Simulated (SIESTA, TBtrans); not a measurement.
# Transport through 17 atomic layers of GaAs(001), As-terminated, between Pt(100) leads (relaxed at zero bias, lead layers held)

Which level of theory is enough for the transmission of 17 atomic layers of GaAs(001), As-terminated, between Pt(100) leads (relaxed at zero bias, lead layers held)? The current runs along the third cell vector; the first and last atoms are layers of the leads.

Program: SIESTA 5.4.2 and TBtrans 5.4.2. Level of theory: PBE, numerical atomic orbitals (DZP), PseudoDojo norm-conserving files converted to PSML; other levels are named step by step, in the first sound run; inputs show where later runs differ. Results are calculated unless marked as measured.

**1. The starting structure**

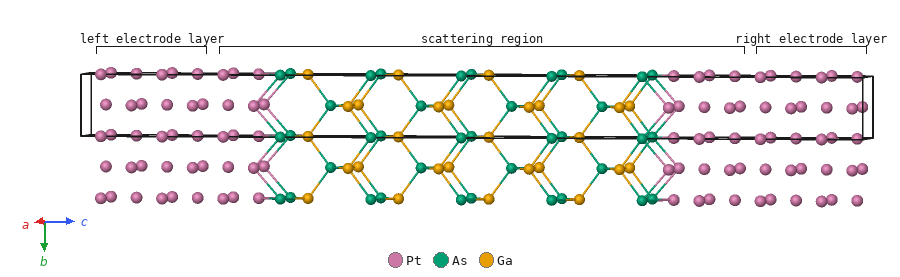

Start, viewed from the side, with the c axis across the page; platinum pink, arsenic teal, gallium orange. 1×2×1 cells are drawn. Some periodic images of atoms are drawn too.

The cell holds 43 atoms: 26 Pt, 9 As and 8 Ga. Cell: a = 3.970 Å, b = 3.970 Å, c = 50.759 Å, α = 90.0°, β = 90.0°, γ = 90.0°. Regions: left electrode layer, 8 atoms (8 Pt); scattering region, 27 atoms (10 Pt, 9 As and 8 Ga); right electrode layer, 8 atoms (8 Pt). The structure's axis is c.

**2. Relaxation with the leads held**

The cell was put together by a script, and a conductance hangs on how the channel binds, so the channel relaxes first, in a cell of fixed length. The input lists the atoms that are held; the electrode layers are among them, since they must match the electrode run.

RELAX.fdf

```
SystemLabel RELAX
NumberOfAtoms 43
NumberOfSpecies 3
%block ChemicalSpeciesLabel
  1 78 Pt
  2 33 As
  3 31 Ga
%endblock ChemicalSpeciesLabel
LatticeConstant 1.0 Ang
%block LatticeVectors
  3.970000 0.000000 0.000000
  0.000000 3.970000 0.000000
  0.000000 0.000000 50.758668
%endblock LatticeVectors
AtomicCoordinatesFormat Ang
%block AtomicCoordinatesAndAtomicSpecies
  0.000000 0.000000 0.992500 1
  1.985000 1.985000 0.992500 1
  1.985000 0.000000 2.977500 1
  0.000000 1.985000 2.977500 1
  0.000000 0.000000 4.962500 1
  1.985000 1.985000 4.962500 1
  1.985000 0.000000 6.947500 1
  0.000000 1.985000 6.947500 1
  0.000000 0.000000 8.932500 1
  1.985000 1.985000 8.932500 1
  1.985000 0.000000 10.917500 1
  0.000000 1.985000 10.917500 1
  0.000000 0.000000 12.642804 2
  1.985000 0.000000 14.110808 3
  1.985000 1.985000 15.578812 2
  0.000000 1.985000 17.046816 3
  0.000000 0.000000 18.514819 2
  1.985000 0.000000 19.982823 3
  1.985000 1.985000 21.450827 2
  0.000000 1.985000 22.918830 3
  0.000000 0.000000 24.386834 2
  1.985000 0.000000 25.854838 3
  1.985000 1.985000 27.322842 2
  0.000000 1.985000 28.790845 3
  0.000000 0.000000 30.258849 2
  1.985000 0.000000 31.726853 3
  1.985000 1.985000 33.194857 2
  0.000000 1.985000 34.662860 3
  0.000000 0.000000 36.130864 2
  1.985000 0.000000 37.856168 1
  0.000000 1.985000 37.856168 1
  0.000000 0.000000 39.841168 1
  1.985000 1.985000 39.841168 1
  1.985000 0.000000 41.826168 1
  0.000000 1.985000 41.826168 1
  0.000000 0.000000 43.811168 1
  1.985000 1.985000 43.811168 1
  1.985000 0.000000 45.796168 1
  0.000000 1.985000 45.796168 1
  0.000000 0.000000 47.781168 1
  1.985000 1.985000 47.781168 1
  1.985000 0.000000 49.766168 1
  0.000000 1.985000 49.766168 1
%endblock AtomicCoordinatesAndAtomicSpecies
XC.Functional GGA
XC.Authors PBE
PAO.BasisSize DZP
PAO.EnergyShift 0.01 Ry
PAO.SplitNorm 0.15
Mesh.Cutoff 200 Ry
ElectronicTemperature 1200 K
Spin non-polarized
MaxSCFIterations 100
SCF.MustConverge false
SCF.DM.Tolerance 0.001
SCF.H.Tolerance 0.01 eV
SCF.Mixer.Method Pulay
SCF.Mixer.Weight 0.1
SCF.Mixer.History 8
WriteMullikenPop 1
%block kgrid.MonkhorstPack
  4 0 0 0.0
  0 4 0 0.0
  0 0 1 0.0
%endblock kgrid.MonkhorstPack
Diag.ParallelOverK true
MD.TypeOfRun Broyden
MD.Steps 14
MD.MaxForceTol 0.1 eV/Ang
MD.MaxDispl 0.15 Ang
Geometry.Must.Converge false
WriteForces true
WriteMDXmol true
%block Geometry.Constraints
  atom [1 -- 8]
  atom [36 -- 43]
%endblock Geometry.Constraints
```

The run is started by

```
$ OMP_NUM_THREADS=1 mpirun -n 4 siesta RELAX.fdf > relax.out
```

The log of the run:

```text
[set-up: chosen lines alone; mixer, timer, moment and ruler lines and repeats of a warning are left out throughout]
                           *  WELCOME TO SIESTA  *
reinit: Reading from file RELAX.fdf
reinit: System Label: RELAX
Semicore shell(s) with  8 electrons included in the valence for Pt
Semicore shell(s) with 10 electrons included in the valence for As
Semicore shell(s) with 10 electrons included in the valence for Ga
%block PAO.Basis                 # Define Basis set
# WARNING: This information might be incomplete!
Pt                    5                    # Species label, number of l-shells
 n=5   0   1                         # n, l, Nzeta
   2.496
   1.000
 n=6   0   2                         # n, l, Nzeta
   6.393      4.658
   1.000      1.000
 n=5   1   1                         # n, l, Nzeta
   2.949
   1.000
 n=6   1   1                         # n, l, Nzeta
   6.393
   1.000
 n=5   2   2                         # n, l, Nzeta
   4.859      3.270
   1.000      1.000
As                    4                    # Species label, number of l-shells
 n=4   0   2                         # n, l, Nzeta
   4.878      3.442
   1.000      1.000
 n=4   1   2                         # n, l, Nzeta
   6.330      4.543
   1.000      1.000
 n=3   2   1                         # n, l, Nzeta
   2.547
   1.000
 n=4   2   1                         # n, l, Nzeta
   6.330
   1.000
Ga                    4                    # Species label, number of l-shells
 n=4   0   2                         # n, l, Nzeta
   5.761      4.135
   1.000      1.000
 n=4   1   2                         # n, l, Nzeta
   7.969      5.866
   1.000      1.000
 n=3   2   1                         # n, l, Nzeta
   3.094
   1.000
 n=4   2   1                         # n, l, Nzeta
   7.969
   1.000
%endblock PAO.Basis
siesta: System type = bulk
initatomlists: Number of atoms, orbitals, and projectors:     43   800  1138
redata: Spin configuration                          = none
redata: Mesh Cutoff                                 =   200.0000 Ry
redata: Max. number of SCF Iter                     =      100
Total number of electrons:   707.000000
siesta: k-grid: Number of k-points = 11
  [ 1 -- 8 ]
  [ 36 -- 43 ]
                        Begin Broyden opt. move =      0
Attempting to read DM from file... Failed...
InitMesh: MESH = 36 x 36 x 432 = 559872
InitMesh: Mesh cutoff (required, used) =   200.000   200.193 Ry
[...]
iscf     Eharris(eV)        E_KS(eV)     FreeEng(eV)     dDmax    Ef(eV) dHmax(eV)
   scf:    1  -101988.542165  -123983.976321  -123985.456640  1.000180 -0.117360790.700659
   scf:    2  6245510.763900  1898746.385982  1898746.132296120.134618-22.475946**********
   scf:    3  -214640.104517  -117368.727701  -117369.474573120.513694 -1.463208827.585560
   scf:    4  -113669.646178  -123063.219493  -123063.760197  6.038396 -2.775939821.040725
   scf:    5  -134821.045920  -134864.808208  -134866.165956  0.533946 -1.835149 46.600812
   scf:    6  -134834.971696  -134924.961138  -134926.410974  0.237241 -1.851516 34.588477
   scf:    7  -134845.837416  -134910.555282  -134912.005288  0.050138 -1.855701 50.124074
   scf:    8  -134589.646217  -134857.513342  -134858.994549  0.240039 -1.968403 93.679689
   scf:    9  -134665.417013  -134908.751464  -134910.249699  0.203207 -2.311886 60.888107
   scf:   10  -134302.164745  -134665.864599  -134667.289320  0.145200 -2.556925143.864240
   scf:   11  -135025.548536  -134963.501340  -134965.016042  0.133895 -2.453653 19.697122
   scf:   12  -134972.181727  -134971.562583  -134973.120064  0.121966 -2.732747  7.665668
[... 106 or more further cycles, with the geometry moves between them ...]
   scf:    3  -151251.050579  -133788.761262  -133789.876591 53.666660 -2.729805277.564192
   scf:    4  -133466.398643  -134170.442244  -134171.738700  0.315586 -2.644673219.093633
   scf:    5  -134886.606735  -134956.242481  -134957.761850  0.239164 -2.788909 31.291747
   scf:    6  -134966.515018  -134971.378105  -134972.899378  0.041946 -2.797845 10.447148
   scf:    7  -134973.093579  -134972.794977  -134974.321455  0.013333 -2.787787  3.074875
   scf:    8  -134972.589399  -134972.818460  -134974.345620  0.007160 -2.784757  2.562834
   scf:    9  -134972.917984  -134972.932670  -134974.459997  0.005339 -2.783127  0.737303
   scf:   10  -134972.850829  -134972.914215  -134974.441087  0.003602 -2.782550  1.350240
   scf:   11  -134972.937432  -134972.945451  -134974.472878  0.002837 -2.783408  0.449910
   scf:   12  -134972.950763  -134972.949628  -134974.476557  0.000701 -2.784306  0.059275
   scf:   13  -134972.949605  -134972.949631  -134974.476586  0.000097 -2.784356  0.054723
   scf:   14  -134972.949621  -134972.949646  -134974.476630  0.000100 -2.784354  0.009346
SCF Convergence by DM+H criterion
max |DM_out - DM_in|         :     0.0000996144
max |H_out - H_in|      (eV) :     0.0093457832
SCF cycle converged after 14 iterations
[...]
siesta: E_KS(eV) =          -134972.9496
[...]
Max    0.084459    constrained
[...]
outcoor: Relaxed atomic coordinates (Ang):
[...]
siesta: Final energy (eV):
siesta:  Band Struct. =  -21018.828595
siesta:       Kinetic =   58708.515311
siesta:       Hartree =  318854.235124
siesta:         Edftu =       0.000000
siesta:       Eso     =       0.000000
siesta:    Ext. field =       0.000000
siesta:         Exch. =  -25634.265136
siesta:         Corr. =   -1557.119660
siesta:     Bulk bias =       0.000000
siesta:   Exch.-corr. =  -27191.384796
siesta:  Ion-electron = -698510.837551
siesta:       Ion-ion =  213166.522265
siesta:       Ekinion =       0.000000
siesta: D3 dispersion =       0.000000
siesta:         Total = -134972.949646
siesta:         Fermi =      -2.784354
[...]
WARNING: BASIS_ENTHALPY and BASIS_HARRIS_ENTHALPY files are deprecated. They will be removed in future releases.
[...]
Job completed
Job completed
```

It took 15 min on 4 MPI ranks of Arm Neoverse V1, shared host; peak memory 1.5 GiB.

Step by step:

| step | energy less that of the first step (eV) |
| --- | --- |
| 1 | 0.0000 |
| 2 | -0.1548 |
| 3 | -0.3354 |
| 4 | -0.3494 |
| 5 | -0.3628 |

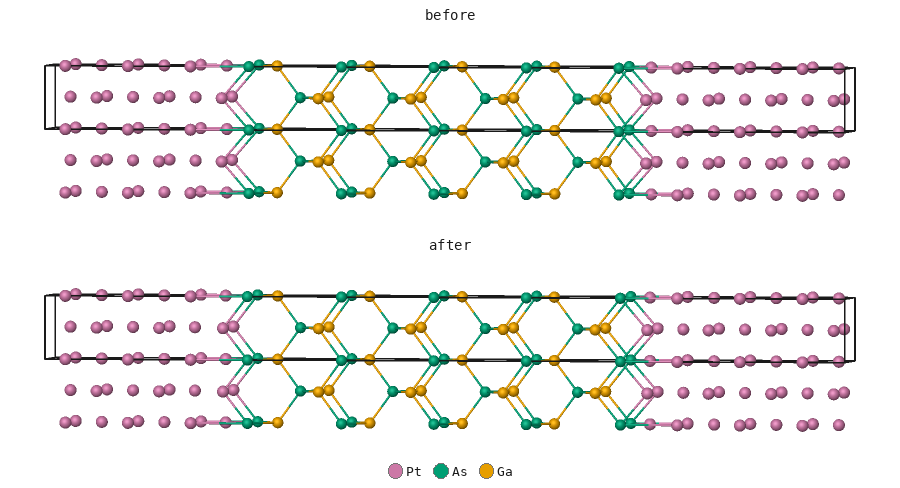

Before and after, at one scale.

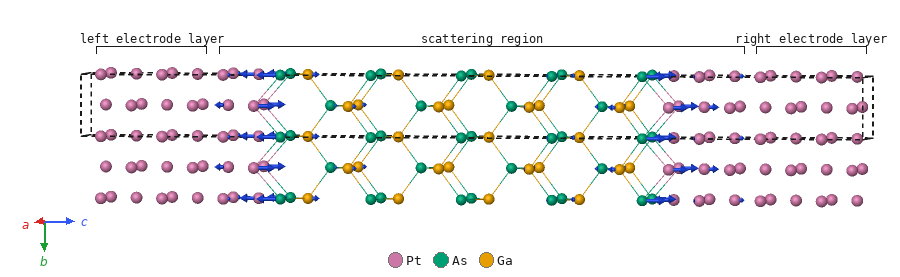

Displacements in the relaxation, exaggerated; the longest in the cell stands for 0.10 Å. 1×2×1 cells are drawn. Some periodic images of atoms are drawn too.

The atoms that moved most (Å):

| atom | dx | dy | dz | length |
| --- | --- | --- | --- | --- |
| As29 | 0.000 | 0.000 | 0.097 | 0.097 |
| As13 | 0.000 | 0.000 | -0.096 | 0.096 |
| Pt12 | 0.000 | 0.000 | 0.083 | 0.083 |
| Pt30 | 0.000 | 0.000 | -0.082 | 0.082 |
| Pt31 | 0.000 | 0.000 | 0.074 | 0.074 |
| Pt11 | 0.000 | 0.000 | -0.072 | 0.072 |
| Pt33 | 0.000 | 0.000 | 0.049 | 0.049 |
| Pt10 | 0.000 | 0.000 | -0.044 | 0.044 |

Numbers from this step:

* free energy: -134974.4766 eV
* Fermi energy: -2.784 eV
* orbitals: 800
* largest force component on a free atom: 0.08446 eV/Å
* geometry steps: 6

The path lists 5 of the run's 6 geometries; the energy of the last one is missing from the table. From the first geometry to the last the energy changes by -0.367 eV.

**3. The electrode**

This step: PBE, numerical atomic orbitals (DZP), PseudoDojo norm-conserving files converted to PSML; periodic bulk run (SIESTA 5.4.2).

System of this step: principal layer of the lead. The cell holds 8 atoms: 8 Pt. Its edges and angles: a = 3.970 Å, b = 3.970 Å, c = 7.940 Å, α = 90.0°, β = 90.0°, γ = 90.0°. The structure's axis is c.

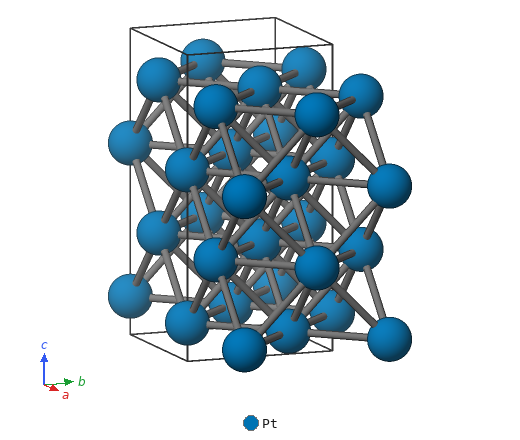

The cell of this step (platinum blue). 2×1×1 cells are drawn. Some periodic images of atoms are drawn too.

The half-infinite leads enter through self-energies, which come from the Hamiltonian of one bulk principal layer. This run also gives the lead's Fermi level, to which the junction is matched.

ELEC.fdf

```
SystemLabel ELEC
NumberOfAtoms 8
NumberOfSpecies 3
%block ChemicalSpeciesLabel
  1 78 Pt
  2 33 As
  3 31 Ga
%endblock ChemicalSpeciesLabel
LatticeConstant 1.0 Ang
%block LatticeVectors
  3.970000 0.000000 0.000000
  0.000000 3.970000 0.000000
  0.000000 0.000000 7.940000
%endblock LatticeVectors
AtomicCoordinatesFormat Ang
%block AtomicCoordinatesAndAtomicSpecies
  0.000000 0.000000 0.992500 1
  1.985000 1.985000 0.992500 1
  1.985000 0.000000 2.977500 1
  0.000000 1.985000 2.977500 1
  0.000000 0.000000 4.962500 1
  1.985000 1.985000 4.962500 1
  1.985000 0.000000 6.947500 1
  0.000000 1.985000 6.947500 1
%endblock AtomicCoordinatesAndAtomicSpecies
XC.Functional GGA
XC.Authors PBE
PAO.BasisSize DZP
PAO.EnergyShift 0.01 Ry
PAO.SplitNorm 0.15
Mesh.Cutoff 300 Ry
ElectronicTemperature 300 K
Spin non-polarized
MaxSCFIterations 200
SCF.MustConverge true
SCF.DM.Tolerance 0.0001
SCF.H.Tolerance 0.001 eV
SCF.Mixer.Method Pulay
SCF.Mixer.Weight 0.05
SCF.Mixer.History 10
WriteMullikenPop 1
%block kgrid.MonkhorstPack
  8 0 0 0.0
  0 8 0 0.0
  0 0 12 0.0
%endblock kgrid.MonkhorstPack
Diag.ParallelOverK true
TS.HS.Save true
TS.DE.Save true
```

The run is started by

```
$ OMP_NUM_THREADS=1 mpirun -n 4 siesta ELEC.fdf > periodic.lead.out
```

The log of the run:

```text
[set-up: chosen lines alone; mixer, timer, moment and ruler lines and repeats of a warning are left out throughout]
                           *  WELCOME TO SIESTA  *
reinit: Reading from file ELEC.fdf
reinit: System Label: ELEC
Semicore shell(s) with  8 electrons included in the valence for Pt
Semicore shell(s) with 10 electrons included in the valence for As
Semicore shell(s) with 10 electrons included in the valence for Ga
%block PAO.Basis                 # Define Basis set
# WARNING: This information might be incomplete!
Pt                    5                    # Species label, number of l-shells
 n=5   0   1                         # n, l, Nzeta
   2.496
   1.000
 n=6   0   2                         # n, l, Nzeta
   6.393      4.658
   1.000      1.000
 n=5   1   1                         # n, l, Nzeta
   2.949
   1.000
 n=6   1   1                         # n, l, Nzeta
   6.393
   1.000
 n=5   2   2                         # n, l, Nzeta
   4.859      3.270
   1.000      1.000
As                    4                    # Species label, number of l-shells
 n=4   0   2                         # n, l, Nzeta
   4.878      3.442
   1.000      1.000
 n=4   1   2                         # n, l, Nzeta
   6.330      4.543
   1.000      1.000
 n=3   2   1                         # n, l, Nzeta
   2.547
   1.000
 n=4   2   1                         # n, l, Nzeta
   6.330
   1.000
Ga                    4                    # Species label, number of l-shells
 n=4   0   2                         # n, l, Nzeta
   5.761      4.135
   1.000      1.000
 n=4   1   2                         # n, l, Nzeta
   7.969      5.866
   1.000      1.000
 n=3   2   1                         # n, l, Nzeta
   3.094
   1.000
 n=4   2   1                         # n, l, Nzeta
   7.969
   1.000
%endblock PAO.Basis
siesta: System type = bulk
initatomlists: Number of atoms, orbitals, and projectors:      8   152   256
redata: Spin configuration                          = none
redata: Mesh Cutoff                                 =   300.0000 Ry
redata: Max. number of SCF Iter                     =      200
Total number of electrons:   144.000000
siesta: k-grid: Number of k-points = 424
Attempting to read DM from file... Failed...
InitMesh: MESH = 48 x 48 x 90 = 207360
InitMesh: Mesh cutoff (required, used) =   300.000   355.096 Ry
[...]
iscf     Eharris(eV)        E_KS(eV)     FreeEng(eV)     dDmax    Ef(eV) dHmax(eV)
   scf:    1   -28371.127373   -28402.120645   -28402.149347  1.024533  0.466691  9.488851
   scf:    2   -28409.007988   -28405.614736   -28405.644278  0.077536  0.211273  8.510720
   scf:    3   -28426.274392   -28419.865586   -28419.902505  0.588561 -2.044163  0.101860
   scf:    4   -28419.871325   -28419.872344   -28419.909075  0.014690 -1.982768  0.155258
   scf:    5   -28419.874592   -28419.873744   -28419.911260  0.011533 -2.054573  0.011317
   scf:    6   -28419.873745   -28419.873745   -28419.911264  0.000118 -2.055221  0.009503
   scf:    7   -28419.873738   -28419.873744   -28419.911273  0.000676 -2.060501  0.000355
mix: Pulay -- inversion failed, > SVD [rank/size] 3 / 6
   scf:    8   -28419.873744   -28419.873744   -28419.911273  0.000019 -2.060435  0.000077
SCF Convergence by DM+H criterion
max |DM_out - DM_in|         :     0.0000192685
max |H_out - H_in|      (eV) :     0.0000774599
SCF cycle converged after 8 iterations
[...]
siesta: E_KS(eV) =           -28419.8737
[...]
Max    0.005025    constrained
[...]
siesta: Final energy (eV):
siesta:  Band Struct. =   -4672.665857
siesta:       Kinetic =    8100.713363
siesta:       Hartree =    4254.473955
siesta:         Edftu =       0.000000
siesta:       Eso     =       0.000000
siesta:    Ext. field =       0.000000
siesta:         Exch. =   -4855.865259
siesta:         Corr. =    -313.940213
siesta:     Bulk bias =       0.000000
siesta:   Exch.-corr. =   -5169.805471
siesta:  Ion-electron =  -17576.542011
siesta:       Ion-ion =  -18028.713579
siesta:       Ekinion =       0.000000
siesta: D3 dispersion =       0.000000
siesta:         Total =  -28419.873744
siesta:         Fermi =      -2.060435
[...]
WARNING: BASIS_ENTHALPY and BASIS_HARRIS_ENTHALPY files are deprecated. They will be removed in future releases.
[...]
Mulliken Atomic Populations:
Atom #   charge [q] valence [e]  Species
     1     0.000000   18.000000  Pt
     2    -0.000000   18.000000  Pt
     3     0.000000   18.000000  Pt
     4    -0.000000   18.000000  Pt
     5     0.000000   18.000000  Pt
     6    -0.000000   18.000000  Pt
     7     0.000000   18.000000  Pt
     8    -0.000000   18.000000  Pt
--------------------
 Total     0.000000
[...]
Job completed
Job completed
```

The job ended after 25 s (4 MPI ranks; peak memory 0.84 GiB).

This step gave:

```
free energy                                    : -28419.9113 eV
Fermi energy                                   : -2.060 eV
orbitals                                       : 152
largest coupling past the next principal layer : 0 eV
```

SIESTA lists orbital radii in bohr. The longest on the lead's atoms, 6.39 bohr, is 3.38 Å, so two such orbitals overlap up to 6.77 Å; the nearest atoms of layers two apart are 10.12 Å apart. The projectors of the pseudopotentials let the Hamiltonian reach a little farther than the overlap.

A principal layer may touch only the next one. The stored Hamiltonian has no element past the next layer.

(Part 1 of 3 ends here.)

[Logs are printed without paths, hosts, clocks, repeated set-up lines and the standing remarks that a program may print on its own settings, such as how far it seeks lower states.]

[Hosts, paths, dates, database ids (printed as entryN), source tags and the programs' standing remarks are cut or masked in the printed files.]

[The hand estimate by Mott's formula is printed only where it lies within 25 % of the full integral.]
